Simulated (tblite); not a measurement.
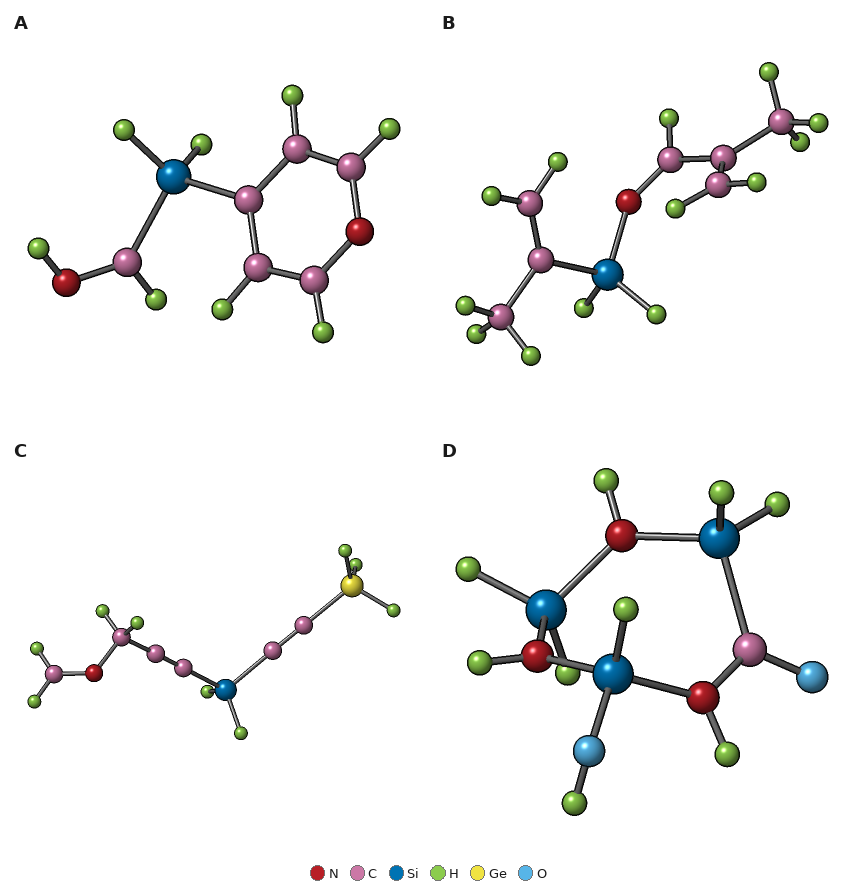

Figure made from data computed with tblite.

```xyz
17
charge 0, multiplicity 1
N     3.5515    0.5658    0.4577
C     2.5805    0.3451   -0.3116
Si    1.2925   -1.0589   -0.2388
C    -0.3727   -0.2777    0.2015
C    -0.5019    1.0612    0.5636
C    -1.7560    1.5616    0.8766
N    -2.8569    0.8306    0.8572
C    -2.7445   -0.4427    0.5182
C    -1.5396   -1.0382    0.1838
H     3.6592   -0.1040    1.2204
H     2.4846    1.0691   -1.1222
H     1.6786   -2.0194    0.8017
H     1.2149   -1.6935   -1.5570
H     0.3644    1.7058    0.6018
H    -1.8887    2.5984    1.1584
H    -3.6681   -1.0077    0.5141
H    -1.5047   -2.0834   -0.0859
```

Which panel shows the molecule in this file?

A. The file holds C6H8N2Si, `[H]/N=C\[SiH2]c1ccncc1`.

Timing: 4 timed runs behind this (inputs of 17 to 22 atoms) took 0.68 to 0.98 s of wall time each, on one thread of Arm Neoverse V1 or Arm Neoverse V2. The hosts were shared with other jobs, which can slow a run.
